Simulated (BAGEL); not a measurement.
# C2H− (SMILES [C-]#C): NEVPT2(10,9)/6-31G(d) (density fitting with cc-pvqz-jkfit, spherical functions)

Aim: the vertical singlet–triplet gap of C2H− at NEVPT2(10,9)/6-31G* (density fitting with cc-pvqz-jkfit, spherical functions), from 2 runs. 

The calculation is run with BAGEL 1.2.2.

1 further run of the same task is left out (set aside as unsound or not needed).

## (1) The structure to begin with

C2H−: 3 atoms, total charge -1, spin state singlet. SMILES: `[C-]#C`. The coordinates come from a PBE0-D4/def2-TZVPD relaxation.

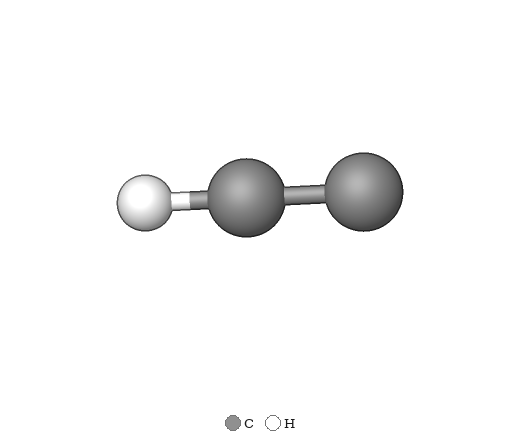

The structure, seen from a chosen angle (carbon grey, hydrogen white).

## (2) The energy at NEVPT2(10,9)/6-31G(d) (density fitting with cc-pvqz-jkfit, spherical functions)

Contents of input.json:

```json
{ "bagel": [

{
  "title": "molecule",
  "basis": "6-31gs.json",
  "df_basis": "cc-pvqz-jkfit",
  "angstrom": true,
  "geometry": [
    { "atom": "C", "xyz": [       0.629700,       0.896400,       0.445600 ] },
    { "atom": "C", "xyz": [      -0.029800,      -0.042400,      -0.020900 ] },
    { "atom": "H", "xyz": [      -0.599900,      -0.854000,      -0.424700 ] }
  ]
},

{
  "title": "hf",
  "charge": -1
},

{
  "title": "nevpt2",
  "nstate": 1,
  "nact": 9,
  "nclosed": 2,
  "charge": -1,
  "maxiter": 200,
  "natocc": true,
  "ncore": 2
},

{
  "title": "print",
  "file": "orbitals.molden",
  "orbitals": true
}

]}
```

The basis set 6-31G* is read from a file made from the Basis Set Exchange's data (not shown).

Launch:

```bash
$ BAGEL_NUM_THREADS=1 BAGEL input.json > input.out
```

The log of the run:

```text
* using 1 threads per process

  ===============================================================
  ===============================================================

  *** Geometry ***

  { "atom" : "C", "xyz" : [      1.189961,      1.693950,      0.842062 ] },
  { "atom" : "C", "xyz" : [     -0.056314,     -0.080124,     -0.039495 ] },
  { "atom" : "H", "xyz" : [     -1.133647,     -1.613826,     -0.802567 ] },

  Number of auxiliary basis functions:      263

  Since a DF basis is specified, we compute 2- and 3-index integrals:
    o Being stored without compression. Storage requirement is 0.002 GB

  Number of basis functions:       30
  Number of electrons      :       13

    * METHOD: MOLECULE                             0.04

  *** RHF ***

  === Nuclear Repulsion ===
    19.7214800422

      * DIIS with orbital gradients will be used.

[... 6 lines left out ...]
    * SCF iteration converged.
[... 1 line left out ...]
    * Permanent dipole moment:
[... 23 lines left out ...]
    * Second-order optimization converged. *
[... 1 line left out ...]
     guess   0:   closed 11111....            open .........

  === FCI iteration ===

      0  0       -76.17235499     3.81e-03      0.01
      1  0       -76.27917013     1.62e-03      0.01
      2  0       -76.29554861     6.16e-04      0.01
[... 14 lines of this table left out ...]
     17  0 *     -76.29809492     8.12e-11      0.01

     * ci vector, state   0, <S^2> = 0.0000
       22222....     0.9597814609
       2222.2...    -0.1152772785
       222.2.2..    -0.1152772622
       222baba..     0.0747768426
       222abab..     0.0747768426
       22.22..2.    -0.0628584827

  === DF-NEVPT2 calculation ===

    * 3-index integral transformation done
    * assembly done

      NEVPT2 correlation energy:   -0.1201981978      0.02

          (+0)      0.0000000000
          (+0)'     0.0000000000
          (+1)      0.0000000000
          (+1)'     0.0000000000
          (+2)      0.0000000000
          (-1)      0.0000000000
          (-1)'    -0.0567962960
          (-2)     -0.0634019019

      NEVPT2 total energy:        -76.4182931162

    * METHOD: NEVPT2                              33.65

    * METHOD: PRINT                                0.00

  ===============================================================
```

Run time: 34 s. Hardware: 1 thread of Arm Neoverse V1, shared host; peak memory 1.5 GiB.

## (3) The triplet

Contents of nevpt2.json:

```json
{ "bagel": [

{
  "title": "molecule",
  "basis": "6-31gs.json",
  "df_basis": "cc-pvqz-jkfit",
  "angstrom": true,
  "geometry": [
    { "atom": "C", "xyz": [       0.629700,       0.896400,       0.445600 ] },
    { "atom": "C", "xyz": [      -0.029800,      -0.042400,      -0.020900 ] },
    { "atom": "H", "xyz": [      -0.599900,      -0.854000,      -0.424700 ] }
  ]
},

{ "title": "hf", "charge": -1 },

{ "title": "casscf", "nstate": 1, "nact": 9, "nclosed": 2, "charge": -1, "nspin": 2, "maxiter": 200, "natocc": true },

{
  "title": "nevpt2",
  "nstate": 1,
  "nact": 9,
  "nclosed": 2,
  "charge": -1,
  "nspin": 2,
  "maxiter": 200,
  "natocc": true,
  "ncore": 2
},

{ "title": "print", "file": "orbitals.molden", "orbitals": true }

]}
```

The basis set 6-31G* is read from a file made from the Basis Set Exchange's data (not shown).

Launch:

```bash
$ BAGEL_NUM_THREADS=1 BAGEL nevpt2.json > nevpt2.out
```

The log of the run:

```text
* using 1 threads per process

  ===============================================================
  ===============================================================

  *** Geometry ***

  { "atom" : "C", "xyz" : [      1.189961,      1.693950,      0.842062 ] },
  { "atom" : "C", "xyz" : [     -0.056314,     -0.080124,     -0.039495 ] },
  { "atom" : "H", "xyz" : [     -1.133647,     -1.613826,     -0.802567 ] },

  Number of auxiliary basis functions:      263

  Since a DF basis is specified, we compute 2- and 3-index integrals:
    o Being stored without compression. Storage requirement is 0.002 GB

  Number of basis functions:       30
  Number of electrons      :       13

    * METHOD: MOLECULE                             0.04

  *** RHF ***

  === Nuclear Repulsion ===
    19.7214800422

      * DIIS with orbital gradients will be used.

[... 6 lines left out ...]
    * SCF iteration converged.
[... 1 line left out ...]
    * Permanent dipole moment:
[... 22 lines left out ...]
    * Second-order optimization converged. *
[... 15 lines left out ...]
     22  0       -76.07868595     3.96e-10      0.01
    ** throwing out 1 trial vectors **
     23  0       -76.07868595     1.52e-10      0.00
    ** throwing out 1 trial vectors **
     24  0 *     -76.07868595     5.98e-11      0.00

     * ci vector, state   0, <S^2> = 2.0000
       2222aa...    -0.6839883087
       222a2.a..     0.6839870558
       222.aa2..     0.1108520424
       222a.2a..    -0.1108519017
       22a22..a.     0.0598259542

    * METHOD: CASSCF                               3.42

    * freezing 2 orbitals

  === DF-NEVPT2 calculation ===

    * 3-index integral transformation done
    * assembly done

      NEVPT2 correlation energy:   -0.1318943459      0.02

          (+0)      0.0000000000
          (+0)'     0.0000000000
          (+1)      0.0000000000
          (+1)'     0.0000000000
          (+2)      0.0000000000
          (-1)      0.0000000000
          (-1)'    -0.0677866015
          (-2)     -0.0641077443

      NEVPT2 total energy:        -76.2105802942

    * METHOD: NEVPT2                              25.47

    * METHOD: PRINT                                0.00

  ===============================================================
```

Wall time 29 s (1 thread of Arm Neoverse V1, shared host); peak memory 1.4 GiB.

## (4) Summary of results

Level: NEVPT2(10,9)/6-31G* (density fitting with cc-pvqz-jkfit, spherical functions), 2 core orbitals frozen.

| quantity | value |
| --- | --- |
| singlet: total energy | -76.41829 Eh |
| triplet: total energy | -76.21058 Eh |
| vertical energy of the triplet above the singlet | 5.652 eV |

In words: At this shape the triplet lies 5.65 eV (130 kcal/mol) above the singlet. For an anion a state so high probably lies above electron detachment.
